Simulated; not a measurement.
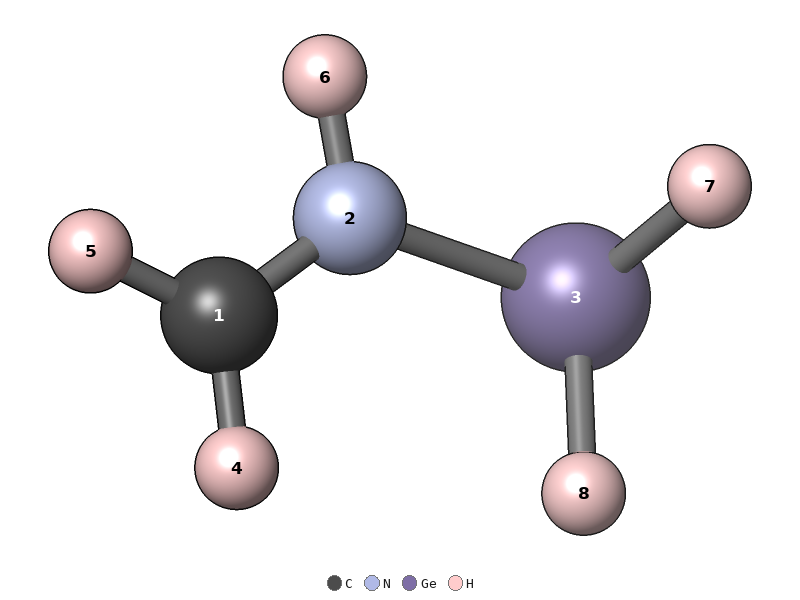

Numbered structure. The geometry was computed by an optimisation with PBE0-D4/def2-TZVP. No frequency run is at hand to confirm it as a minimum.

Estimate the angles N2–C1–H4, N2–C1–H5, H4–C1–H5, C1–N2–Ge3, C1–N2–H6, Ge3–N2–H6, N2–Ge3–H7, N2–Ge3–H8, H7–Ge3–H8.

```
    angle  degrees
 N2–C1–H4    118.6
 N2–C1–H5    122.1
 H4–C1–H5    119.3
C1–N2–Ge3    130.9
 C1–N2–H6    114.5
Ge3–N2–H6    113.5
N2–Ge3–H7     88.9
N2–Ge3–H8     89.8
H7–Ge3–H8     95.8
```

Time and hardware: the PBE0-D4/def2-TZVP run behind this (8 atoms in its input) took 35 s of wall time on 2 threads of Arm Neoverse V1. The host was shared with other jobs. The program was a development build.
